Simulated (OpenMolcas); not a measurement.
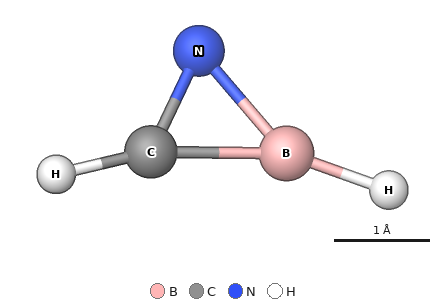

The structure (ball-and-stick view, seen at a tilt). Bond lengths as drawn: B–C 1.46 Å, B–H 1.15 Å, B–N 1.44 Å, C–H 1.07 Å and C–N 1.30 Å.

**Excited-state calculation, with input and output: CH2BN (part 1 of 3)**

System: CH2BN, SMILES B1C=N1.
Method: RASSCF/cc-pVDZ-DK, DKH2 (OpenMolcas 26.06).

The run did not end well. The geometry comes from this level: GFN2-xTB.

Output
```
--- Start Module: gateway ---

                                              &GATEWAY

                       available to each process: 1.9 GB of memory, 1 thread

++    Symmetry information:
      ---------------------

                    Character Table for C1

                             E
                    a        1  x, y, xy, Rz, z, xz, Ry, yz, Rx, I
--

++    Basis set information:
      ----------------------

      Basis set label: B.CC-PVDZ-DK.........

      Electronic valence basis set:
      ------------------
      Associated Effective Charge   5.000000 au
      Associated Actual Charge      5.000000 au
      Nuclear Model: Point charge

      Shell  nPrim  nBasis  Cartesian Spherical Contaminant
         s       9       3        X
         p       4       2        X
         d       1       1                 X

      Basis set label: C.CC-PVDZ-DK.........

      Electronic valence basis set:
      ------------------
      Associated Effective Charge   6.000000 au
      Associated Actual Charge      6.000000 au
      Nuclear Model: Point charge

      Shell  nPrim  nBasis  Cartesian Spherical Contaminant
         s       9       3        X
         p       4       2        X
         d       1       1                 X

      Basis set label: N.CC-PVDZ-DK.........

      Electronic valence basis set:
      ------------------
      Associated Effective Charge   7.000000 au
      Associated Actual Charge      7.000000 au
      Nuclear Model: Point charge

      Shell  nPrim  nBasis  Cartesian Spherical Contaminant
         s       9       3        X
         p       4       2        X
         d       1       1                 X

      Basis set label: H.CC-PVDZ-DK.........

      Electronic valence basis set:
      ------------------
      Associated Effective Charge   1.000000 au
      Associated Actual Charge      1.000000 au
      Nuclear Model: Point charge

      Shell  nPrim  nBasis  Cartesian Spherical Contaminant
         s       4       2        X
         p       1       1        X
--

++    Molecular structure info:
      -------------------------

                    ************************************************
                    **** Cartesian Coordinates / bohr, angstrom ****
                    ************************************************

     Center  Label                x              y              z                     x              y              z
        1      B1              -1.313700      -0.238842      -0.499814             -0.695180      -0.126390      -0.264490
        2      C2               1.156021       0.567882       0.413774              0.611740       0.300510       0.218960
        3      N3               0.692849      -1.845525       0.414058              0.366640      -0.976610       0.219110
        4      H4              -3.319852      -0.107147      -1.304856             -1.756790      -0.056700      -0.690500
        5      H5               2.784682       1.623615       0.976818              1.473590       0.859180       0.516910

                    ***************************************
                    *    InterNuclear Distances / bohr    *
                    ***************************************

               1 B1            2 C2            3 N3            4 H4            5 H5
    1 B1       0.000000
    2 C2       2.754082        0.000000
    3 N3       2.728155        2.457450        0.000000
    4 H4       2.165660        4.841776        4.698765        0.000000
    5 H5       4.737712        2.020922        4.089914        6.742915        0.000000

                    *******************************************
                    *    InterNuclear Distances / angstrom    *
                    *******************************************

               1 B1            2 C2            3 N3            4 H4            5 H5
    1 B1       0.000000
    2 C2       1.457397        0.000000
    3 N3       1.443677        1.300427        0.000000
    4 H4       1.146018        2.562157        2.486479        0.000000
    5 H5       2.507089        1.069426        2.164289        3.568197        0.000000

                    **************************************
                    *    Valence Bond Angles / degree    *
                    **************************************
                          Atom centers                 Phi
                      2 C2       1 B1       3 N3        53.26
                      2 C2       1 B1       4 H4       159.42
                      3 N3       1 B1       4 H4       147.32
                      1 B1       2 C2       3 N3        62.83
                      1 B1       2 C2       5 H5       165.50
                      3 N3       2 C2       5 H5       131.67
                      1 B1       3 N3       2 C2        63.91

           ***************************************************************
           *              Valence Dihedral Angles / degree               *
           ***************************************************************
                    Atom centers                       Phi1     Phi2     Theta
           3 N3       1 B1       2 C2       5 H5         53.26   165.50  -179.97
           4 H4       1 B1       2 C2       5 H5        159.42   165.50     0.26
           3 N3       2 C2       1 B1       4 H4         62.83   159.42  -179.77
           2 C2       3 N3       1 B1       4 H4         63.91   147.32   179.85
           1 B1       3 N3       2 C2       5 H5         63.91   131.67   179.99
--

            Nuclear Potential Energy             51.73485690 au

--- Stop Module: gateway /rc=_RC_ALL_IS_WELL_ ---

--- Start Module: seward ---

                                              &SEWARD

                       available to each process: 1.9 GB of memory, 1 thread

               SEWARD will generate:
                  Multipole Moment integrals up to order  2
                  Kinetic Energy integrals
                  Nuclear Attraction integrals (point charge)
                  One-Electron Hamiltonian integrals
                  Velocity integrals
                  Relativistic Douglas-Kroll-Hess integrals:
                    - Parametrization         : EXP
                    - DKH order of Hamiltonian: 2
                    - DKH order of Properties : 0
                         - multipole moment operators
                         - electric potential operators
                         - contact operators
                  Orbital angular momentum around (  0.2196  -0.5158   0.1263 )
                  Velocity quadrupole around (  0.2196  -0.5158   0.1263 )
                  Two-Electron Repulsion integrals

                   Integrals are discarded if absolute value <: 1.00E-14
                   Integral cutoff threshold is set to       <: 1.00E-16

            Nuclear Potential Energy             51.73485690 au

      Basis set specifications :
      Symmetry species         a
      Basis functions           52

--- Stop Module: seward /rc=_RC_ALL_IS_WELL_ ---

--- Start Module: rasscf ---

                                              &RASSCF

                       available to each process: 1.9 GB of memory, 1 thread

      Header of the ONEINT file:
      --------------------------

      OrdInt status: non-squared

      Cartesian coordinates in angstrom:
      -----------------------------------------------------
      No.  Label        X            Y            Z
      -----------------------------------------------------
       1   B1        -0.69518000  -0.12639000  -0.26449000
       2   C2         0.61174000   0.30051000   0.21896000
       3   N3         0.36664000  -0.97661000   0.21911000
       4   H4        -1.75679000  -0.05670000  -0.69050000
       5   H5         1.47359000   0.85918000   0.51691000
      -----------------------------------------------------
      Nuclear repulsion energy =   51.73485690

++    Wave function specifications:
      -----------------------------

      Number of closed shell electrons          14
      Number of electrons in active shells       6
      Max number of holes in RAS1 space          3
      Max nr of electrons in RAS3 space          3
      Number of inactive orbitals                7
      Number of active orbitals                  8
      Number of secondary orbitals              37
      Spin quantum number                      0.0
      State symmetry                             1
--

++    Orbital specifications:
      -----------------------

      Symmetry species                           1
                                                 a
      Frozen orbitals                            0
      Inactive orbitals                          7
      Active orbitals                            8
      RAS1 orbitals                              2
      RAS2 orbitals                              2
      RAS3 orbitals                              4
      Secondary orbitals                        37
      Deleted orbitals                           0
      Number of basis functions                 52
--

++    CI expansion specifications:
      ----------------------------

      Number of CSFs                           746
      Number of spin combinations             1036
      Number of determinants                  2048
      Number of root(s) required                 5
      Root chosen for geometry opt.              5
      CI roots used                              1     2     3     4     5
      weights                                0.200 0.200 0.200 0.200 0.200
      highest root included in the CI            5
      max. size of the explicit Hamiltonian    200
--

++    Optimization specifications:
      ----------------------------

      RASSCF algorithm: Conventional
      Maximum number of macro iterations       200
      Maximum number of SX iterations          100
      Threshold for RASSCF energy            1.000E-08
      Threshold for max MO rotation          1.000E-01
      Threshold for max BLB element          1.000E-04
      Level shift parameter                  5.000E-01
      Make Quasi-Newton update
--

      The MO-coefficients are taken from the file:
      step2.RasOrb
      Title: RASSCF average (pseudo-natural) orbitals

      Total molecular charge    0.00

      ************************************************************************************************************************
      *                                            Wave function control section                                             *
      ************************************************************************************************************************

                                         RASSCF iterations: Energy and convergence statistics
                                         ----------------------------------------------------

          iter iter root      energy       change     param      element    value   shift minimum  type update hh:mm:ss
 Nr of preliminary CI iterations:   4
 ###############################################################################
 ###    WARNING: Large orbital rotation.                                     ###
 ###############################################################################
      Molecular orbital  14 of symmetry 1 MO space 2  weight is    0.231943
        1   1   12    0  -118.01579632    0.00E+00  -6.90E-01*   4  15 1 -1.76E-03*  0.48   0.00    SX    NO    0:00:00
        2   4    9    0  -118.02587211   -1.01E-02* -1.55E-01*   6   8 1  4.83E-03*  0.48   0.00    SX    NO    0:00:00
        3   4    9    0  -118.02805815   -2.19E-03* -1.43E-01*   6   8 1  4.18E-03*  0.48   0.00    SX    NO    0:00:00
        4   4    9    0  -118.03044142   -2.38E-03* -1.22E-01*   6  15 1  3.51E-03*  0.48   0.00    SX    NO    0:00:00
        5   5    9    0  -118.03289469   -2.45E-03* -2.05E-01*   6  15 1  3.89E-03*  0.48   2.50    QN   YES    0:00:00
        6   5    9    0  -118.03591613   -3.02E-03* -6.58E-02    6  14 1 -2.99E-03*  0.48   1.26    QN   YES    0:00:00
        7   4    9    0  -118.03624135   -3.25E-04* -2.14E-02    6   9 1 -1.95E-03*  0.48   1.24    QN   YES    0:00:00
        8   5    8    0  -118.03635010   -1.09E-04* -2.17E-02    6   8 1 -1.61E-03*  0.48   2.11    LS   YES    0:00:00
        9   5    8    0  -118.03639381   -4.37E-05*  1.25E-02    6   8 1 -1.35E-03*  0.48   1.14    QN   YES    0:00:00
       10   5    8    0  -118.03643925   -4.54E-05*  1.35E-02    6   8 1 -1.01E-03*  0.48   2.15    LS   YES    0:00:00
       11   5    8    0  -118.03645678   -1.75E-05*  4.59E-03    4   8 1 -1.21E-03*  0.48   1.03    QN   YES    0:00:00
       12   5    8    0  -118.03647647   -1.97E-05*  6.65E-03   10  12 1 -8.25E-04*  0.48   2.50    LS   YES    0:00:00
       13   5    8    0  -118.03649082   -1.44E-05*  5.29E-03   10  12 1 -8.21E-04*  0.48   1.36    QN   YES    0:00:00
       14   5    8    0  -118.03649977   -8.94E-06*  7.63E-03   10  12 1 -8.18E-04*  0.48   2.50    LS   YES    0:00:00
       15   6    8    0  -118.03650438   -4.62E-06*  6.03E-03   10  12 1 -8.12E-04*  0.48   0.99    QN   YES    0:00:00
       16   6    8    0  -118.03651370   -9.32E-06*  9.39E-02   10  12 1 -8.08E-04*  0.48   2.50    QN   YES    0:00:00
       17   8    9    0  -118.03666073   -1.47E-04*  8.81E-02    8  48 1 -2.59E-03*  0.48   2.50    LS   YES    0:00:01
       18   7   10    0  -118.03683557   -1.75E-04*  2.11E-01*   8  48 1 -4.66E-03*  0.48   2.50    QN   YES    0:00:00
       19   7   11    0  -118.03681310    2.25E-05*  6.02E-02    8  48 1 -9.85E-03*  0.48   0.54    SX   YES    0:00:00
       20   7   11    0  -118.03823895   -1.43E-03*  2.24E-01*   5  24 1  6.83E-03*  0.48   2.50    QN   YES    0:00:00
       21   6   11    0  -118.04043166   -2.19E-03*  1.98E-01*   5  24 1  3.91E-03*  0.48   1.98    QN   YES    0:00:00
       22   6   11    0  -118.04157664   -1.14E-03*  7.69E-02    8  30 1  4.08E-03*  0.48   1.26    QN   YES    0:00:00
       23   5   11    0  -118.04180946   -2.33E-04*  4.69E-02    6  28 1  3.77E-03*  0.48   0.74    QN   YES    0:00:00
       24   7   10    0  -118.04197776   -1.68E-04* -1.79E-02    8  48 1  1.84E-03*  0.48   1.59    QN   YES    0:00:00
       25   6   10    0  -118.04205691   -7.91E-05* -9.38E-03    6  28 1  1.64E-03*  0.47   1.45    QN   YES    0:00:00
       26   5    9    0  -118.04210128   -4.44E-05* -7.15E-03    6  24 1  6.12E-04*  0.47   1.27    QN   YES    0:00:00
       27   6    9    0  -118.04211725   -1.60E-05* -5.56E-03    9  13 1  5.51E-04*  0.47   1.57    QN   YES    0:00:00
       28   7    9    0  -118.04213000   -1.28E-05* -5.72E-03    6  28 1 -5.81E-04*  0.47   1.64    QN   YES    0:00:00
       29   7    9    0  -118.04214006   -1.01E-05* -8.12E-03    6  28 1 -6.65E-04*  0.47   2.50    LS   YES    0:00:00
       30   8    9    0  -118.04214239   -2.32E-06* -2.90E-03    6  24 1 -8.17E-04*  0.47   0.66    QN   YES    0:00:00
       31   6    9    0  -118.04215167   -9.28E-06*  8.76E-03    4  38 1  5.92E-04*  0.47   2.50    QN   YES    0:00:00
       32   8    9    0  -118.04216899   -1.73E-05*  6.08E-03    4  38 1 -1.44E-03*  0.47   0.96    QN   YES    0:00:00
       33   7    9    0  -118.04217650   -7.51E-06*  8.57E-03    4  36 1 -4.63E-04*  0.47   2.50    LS   YES    0:00:00
       34   8    9    0  -118.04217825   -1.75E-06* -2.07E-03    9  13 1  4.32E-04*  0.47   0.52    QN   YES    0:00:00
       35   7    9    0  -118.04218455   -6.30E-06* -3.06E-03    4  38 1  1.34E-03*  0.47   2.50    LS   YES    0:00:00
       36   7    9    0  -118.04219050   -5.95E-06* -4.47E-03    4  38 1  1.54E-03*  0.47   2.50    LS   YES    0:00:00
       37   7    9    0  -118.04219201   -1.51E-06*  3.03E-03    4  38 1  1.85E-03*  0.46   0.64    QN   YES    0:00:00
       38   8    9    0  -118.04220632   -1.43E-05* -2.02E-02    4  38 1  1.13E-03*  0.46   1.68    QN   YES    0:00:00
       39   8   10    0  -118.04224149   -3.52E-05* -2.24E-02    4  38 1 -3.65E-03*  0.46   0.99    QN   YES    0:00:00
       40   8   11    0  -118.04224464   -3.15E-06*  7.08E-03    4  38 1 -2.62E-03*  0.45   0.37    QN   YES    0:00:00
       41   8   11    0  -118.04224936   -4.72E-06* -8.23E-03    4  38 1  1.58E-03*  0.45   0.46    QN   YES    0:00:00
```

Time and hardware: the OpenMolcas run behind this (5 atoms in its input) lasted 3.2 min of wall time on one thread of Arm Neoverse V2. Command: `pymolcas step12.inp > step12.log`. The host was shared with other jobs, which can slow a run.
